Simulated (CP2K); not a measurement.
**HNO2 (nitrous acid) at HF/3-21G**

What is the vertical ionisation energy of HNO2 (nitrous acid) at HF/3-21G? 

The calculation is run with CP2K 2026.2.

7 further runs of the same task are left out: 4 that didn't finish, 3 set aside as unsound or not needed.

### Step 1. The system as given

HNO2 has 4 atoms, charge 0, and is taken as a singlet. SMILES: `O=NO`. Geometry: relaxed at PBE0-D4/def2-TZVP.

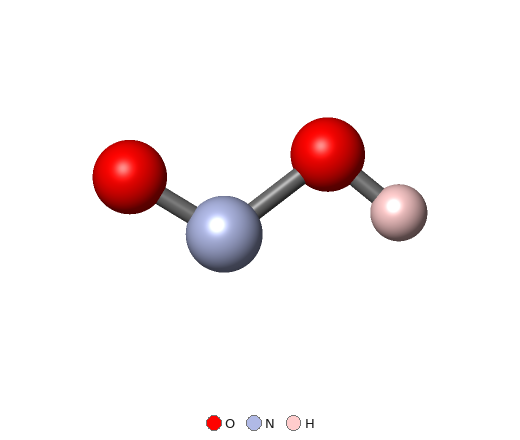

Viewed from a chosen angle; oxygen red, nitrogen light blue, hydrogen pink.

### Step 2. A single-point energy at HF/3-21G

File job.inp:

```
&FORCE_EVAL
  METHOD Quickstep
  &DFT
    BASIS_SET_FILE_NAME ./3_21g.basis
    POTENTIAL_FILE_NAME POTENTIAL
    CHARGE 0
    MULTIPLICITY 1
    &QS
      METHOD GAPW
      EPS_DEFAULT 1.0E-10
    &END QS
    &MGRID
      CUTOFF 280
      REL_CUTOFF 50
      NGRIDS 4
    &END MGRID
    &POISSON
      PERIODIC NONE
      POISSON_SOLVER MULTIPOLE
    &END POISSON
    &SCF
      SCF_GUESS ATOMIC
      EPS_SCF 1.0E-07
      MAX_SCF 80
      ADDED_MOS 3
      &DIAGONALIZATION
        ALGORITHM STANDARD
      &END DIAGONALIZATION
      &MIXING
        METHOD DIRECT_P_MIXING
        ALPHA 0.4
      &END MIXING
    &END SCF
    &XC
      &XC_FUNCTIONAL NONE
      &END XC_FUNCTIONAL
      &HF
        FRACTION 1
        &SCREENING
          EPS_SCHWARZ 1.0E-10
          SCREEN_ON_INITIAL_P F
        &END SCREENING
        &INTERACTION_POTENTIAL
          POTENTIAL_TYPE COULOMB
        &END INTERACTION_POTENTIAL
        &MEMORY
          MAX_MEMORY 1050
        &END MEMORY
      &END HF
    &END XC
    &PRINT
      &MOMENTS
        PERIODIC F
        REFERENCE COM
        MAX_MOMENT 1
      &END MOMENTS
      &MO ON
        ENERGIES T
        OCCUPATION_NUMBERS T
        NDIGITS 6
        &EACH
          QS_SCF 0
        &END EACH
        ADD_LAST NUMERIC
      &END MO
      &LOWDIN ON
      &END LOWDIN
      &HIRSHFELD OFF
      &END HIRSHFELD
      &MO_MOLDEN ON
        NDIGITS 8
      &END MO_MOLDEN
    &END PRINT
  &END DFT
  &SUBSYS
    &CELL
      ABC [angstrom] 7.8 7.9 9.8
      PERIODIC NONE
    &END CELL
    &COORD
      O      0.413650     0.047230     1.437260
      N      0.320150    -0.419400     0.377370
      O     -0.362650     0.434660    -0.492650
      H     -0.371140    -0.062490    -1.321980
    &END COORD
    &TOPOLOGY
      &CENTER_COORDINATES
      &END CENTER_COORDINATES
    &END TOPOLOGY
    &KIND O
      BASIS_SET 3-21G
      POTENTIAL ALL
      LEBEDEV_GRID 194
      RADIAL_GRID 100
    &END KIND
    &KIND N
      BASIS_SET 3-21G
      POTENTIAL ALL
      LEBEDEV_GRID 194
      RADIAL_GRID 100
    &END KIND
    &KIND H
      BASIS_SET 3-21G
      POTENTIAL ALL
      LEBEDEV_GRID 194
      RADIAL_GRID 100
    &END KIND
  &END SUBSYS
&END FORCE_EVAL
&GLOBAL
  PROJECT_NAME job
  RUN_TYPE ENERGY
  PRINT_LEVEL MEDIUM
&END GLOBAL
```

Command:

```console
$ OMP_NUM_THREADS=1 cp2k.psmp job.inp > job.out
```

The program printed:

```text
CP2K| version string:                                       CP2K version 2026.2
[...]
 GLOBAL| Method name                                                        CP2K
[...]
 GLOBAL| Run type                                                         ENERGY
[...]
 DFT| Spin restricted Kohn-Sham (RKS) calculation                            RKS
 DFT| Multiplicity                                                             1
[...]
 DFT| Charge                                                                   0
[...]
 QS| Method:                                                                GAPW
[...]
 QS| Density cutoff [a.u.]:                                                140.0
[...]
 QS| Relative density cutoff [a.u.]:                                        25.0
[...]
                             - Atoms:                                          4
[...]
                             - Spherical basis functions:                     29
[...]
 Number of electrons:                                                         24
[...]
     1 P_Mix/Diag. 0.40E+00    0.3     0.50589436      -204.0804529517 -2.04E+02
[...]
    23 DIIS/Diag.  0.11E-06    0.1     0.00000009      -203.4628754110  2.27E-13
  *** SCF run converged in    23 steps ***
[...]
  Overlap energy of the core charge distribution:               0.00000024722162
  Self energy of the core charge distribution:               -195.03029115779105
  Core Hamiltonian energy:                                    -19.20915238767435
  Hartree energy:                                              56.73068091288082
  Exchange-correlation energy:                                  0.00000000000000
  Hartree-Fock Exchange energy:                               -23.24712825992661
[...]
                     Mulliken Population Analysis
 #  Atom  Element  Kind  Atomic population                           Net charge
       1     O        1          8.326532                             -0.326532
       2     N        2          6.561454                              0.438546
       3     O        1          8.527809                             -0.527809
       4     H        3          0.584206                              0.415794
 # Total charge                             24.000000                 -0.000000
[...]
  Dipole moment [Debye]
    X= -0.1071520E+00 Y= -0.1230392E+01 Z= -0.2331442E+01  Total=      2.6383650
 ENERGY| Total FORCE_EVAL ( QS ) energy [hartree]           -203.462875411044251
[...]
```

Wall time 3.6 s (1 thread of Arm Neoverse V2, shared host); peak memory 0.36 GiB.

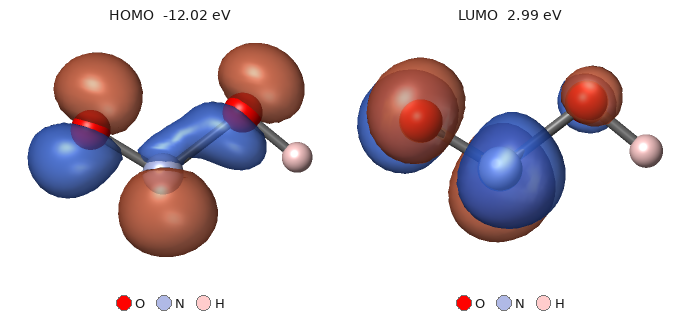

Frontier orbitals of this run, surfaces at ±0.2 Å^-3/2.

### Step 3. The doublet cation

File gas.inp:

```
&GLOBAL
  PROJECT_NAME gas
  RUN_TYPE ENERGY
  PRINT_LEVEL MEDIUM
&END GLOBAL

&FORCE_EVAL
  METHOD QS
  &DFT
    BASIS_SET_FILE_NAME ./3_21g.basis
    POTENTIAL_FILE_NAME POTENTIAL
    CHARGE 1
    MULTIPLICITY 2
    LSD T
    &QS
      METHOD GAPW
      EPS_DEFAULT 1.0E-10
    &END QS
    &MGRID
      CUTOFF 280
      REL_CUTOFF 50
      NGRIDS 4
    &END MGRID
    &POISSON
      PERIODIC NONE
      POISSON_SOLVER MULTIPOLE
    &END POISSON
    &SCF
      SCF_GUESS ATOMIC
      EPS_SCF 1.0E-06
      MAX_SCF 30
      &OT ON
        MINIMIZER DIIS
        PRECONDITIONER FULL_ALL
      &END OT
      &OUTER_SCF
        EPS_SCF 1.0E-06
        MAX_SCF 10
      &END OUTER_SCF
    &END SCF
    &XC
      &XC_FUNCTIONAL NONE
      &END XC_FUNCTIONAL
      &HF
        FRACTION 1
        &SCREENING
          EPS_SCHWARZ 1.0E-10
          SCREEN_ON_INITIAL_P F
        &END SCREENING
        &INTERACTION_POTENTIAL
          POTENTIAL_TYPE COULOMB
        &END INTERACTION_POTENTIAL
        &MEMORY
          MAX_MEMORY 1050
        &END MEMORY
      &END HF
    &END XC
    &PRINT
      &MOMENTS
        PERIODIC F
        REFERENCE COM
        MAX_MOMENT 1
      &END MOMENTS
      &MO_CUBES
        NLUMO 3
        NHOMO -1
        WRITE_CUBE F
      &END MO_CUBES
      &LOWDIN ON
      &END LOWDIN
      &HIRSHFELD OFF
      &END HIRSHFELD
    &END PRINT
  &END DFT
  &SUBSYS
    &CELL
      ABC [angstrom] 7.8 7.9 9.8
      PERIODIC NONE
    &END CELL
    &COORD
      O      0.413650     0.047230     1.437260
      N      0.320150    -0.419400     0.377370
      O     -0.362650     0.434660    -0.492650
      H     -0.371140    -0.062490    -1.321980
    &END COORD
    &TOPOLOGY
      &CENTER_COORDINATES
      &END CENTER_COORDINATES
    &END TOPOLOGY
    &KIND O
      BASIS_SET 3-21G
      POTENTIAL ALL
      LEBEDEV_GRID 194
      RADIAL_GRID 100
    &END KIND
    &KIND N
      BASIS_SET 3-21G
      POTENTIAL ALL
      LEBEDEV_GRID 194
      RADIAL_GRID 100
    &END KIND
    &KIND H
      BASIS_SET 3-21G
      POTENTIAL ALL
      LEBEDEV_GRID 194
      RADIAL_GRID 100
    &END KIND
  &END SUBSYS
&END FORCE_EVAL
```

Command:

```console
$ OMP_NUM_THREADS=1 cp2k.psmp gas.inp > gas.out
```

The program printed:

```text
CP2K| version string:                                       CP2K version 2026.2
[...]
 GLOBAL| Method name                                                        CP2K
[...]
 GLOBAL| Run type                                                         ENERGY
[...]
 DFT| Spin unrestricted (spin-polarized) Kohn-Sham calculation               UKS
 DFT| Multiplicity                                                             2
[...]
 DFT| Charge                                                                   1
[...]
 QS| Method:                                                                GAPW
[...]
 QS| Density cutoff [a.u.]:                                                140.0
[...]
 QS| Relative density cutoff [a.u.]:                                        25.0
[...]
                             - Atoms:                                          4
[...]
                             - Spherical basis functions:                     29
[...]
 Number of electrons:                                                         12
[...]
     1 OT DIIS     0.15E+00    0.3     0.21304253      -194.6451563585 -1.95E+02
[...]
    10 OT DIIS     0.15E+00    0.2     0.00000064      -203.0815359984 -7.40E-07
  *** SCF run converged in    10 steps ***
[...]
  Overlap energy of the core charge distribution:               0.00000024722162
  Self energy of the core charge distribution:               -195.03029115779105
  Core Hamiltonian energy:                                    -20.01012475162021
  Hartree energy:                                              57.58060426976271
  Exchange-correlation energy:                                  0.00000000000000
  Hartree-Fock Exchange energy:                               -22.80350031679398
[...]
                     Mulliken Population Analysis
 #  Atom  Element  Kind  Atomic population (alpha,beta) Net charge  Spin moment
       1     O        1         4.496662     3.368639     0.134700     1.128023
       2     N        2         2.998672     3.382317     0.619011    -0.383645
       3     O        1         4.279638     4.014718    -0.294357     0.264920
       4     H        3         0.225028     0.234326     0.540646    -0.009298
 # Total charge and spin       12.000000    11.000000     1.000000     1.000000
[...]
  Dipole moment [Debye]
    X=  0.3940680E-01 Y= -0.1340396E+01 Z= -0.2027895E+01  Total=      2.4311673
[...]
 HOMO - LUMO gap [eV] :   15.144112
 ENERGY| Total FORCE_EVAL ( QS ) energy [hartree]           -203.081535998366547
[...]
```

It took 15 s on 1 thread of Arm Neoverse V2, shared host; peak memory 0.37 GiB.

### Step 4. Results

At HF/3-21G:

| quantity | value |
| --- | --- |
| singlet HNO2: total energy | -203.46288 Eh |
| singlet HNO2: dipole moment | 2.64 D |
| singlet HNO2: HOMO energy | -12.02 eV |
| singlet HNO2: LUMO energy | 2.99 eV |
| singlet HNO2: HOMO–LUMO gap | 15.01 eV |
| doublet cation: total energy | -203.08154 Eh |
| doublet cation: HOMO energy (highest over α and β) | -23.71 eV |
| doublet cation: LUMO energy (lowest over α and β) | -8.57 eV |
| doublet cation: ⟨S²⟩ | 0.901 |
| vertical ionisation energy (to the doublet cation) | 10.377 eV |

What this shows: The vertical ionisation energy comes to 10.38 eV (239 kcal/mol). −ε(HOMO) before ionisation, 12.02 eV, is 1.65 eV above this ionisation energy. ⟨S²⟩ (doublet cation) is 0.90 where a pure doublet has 0.75: the reference is spin-contaminated.
